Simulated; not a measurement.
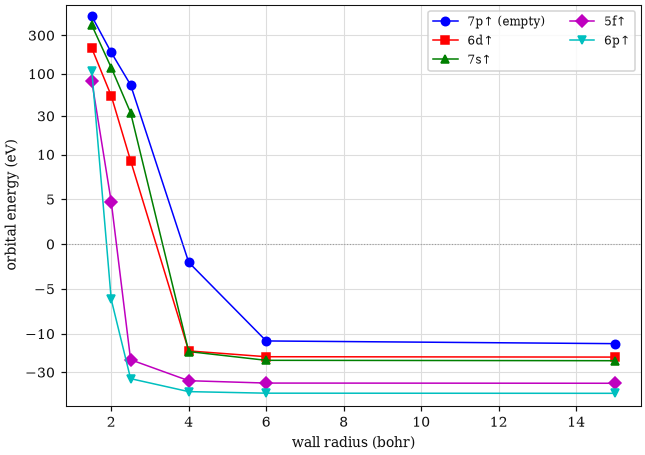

System: Db²⁺ (Z = 105, 103 electrons), configuration [Rn] 5f14 6d2 7s1 (high spin). It is put inside a hard spherical wall of varying radius. Level of theory: scalar-relativistic Kohn-Sham, PBE, spin-polarised, spherical densities, point nucleus. Computed with the in-house radial solver. The plot shows the outer orbital energies (spin up), on a scale that is linear within ±10 eV and logarithmic beyond.

How do the levels move, and do any cross?

The levels rise as the wall closes in: 6d↑ goes from −19.4 eV at 15 bohr to 206.9 eV at 1.5 bohr and passes zero between 4 and 2.5 bohr. On compression 6d↑ drops below 7s↑ between 4 and 2.5 bohr and 5f↑ drops below 6p↑ between 2 and 1.5 bohr; in each crossing pair the level of higher l rises less. The fastest to rise is 7p↑ (by 529.8 eV), the slowest 5f↑ (by 121.6 eV): the wall presses hardest on the most extended orbitals.

Run times: 6 timed runs behind this took 0.46 to 0.53 s of wall time each (median 0.51 s), on one thread (processor not recorded).
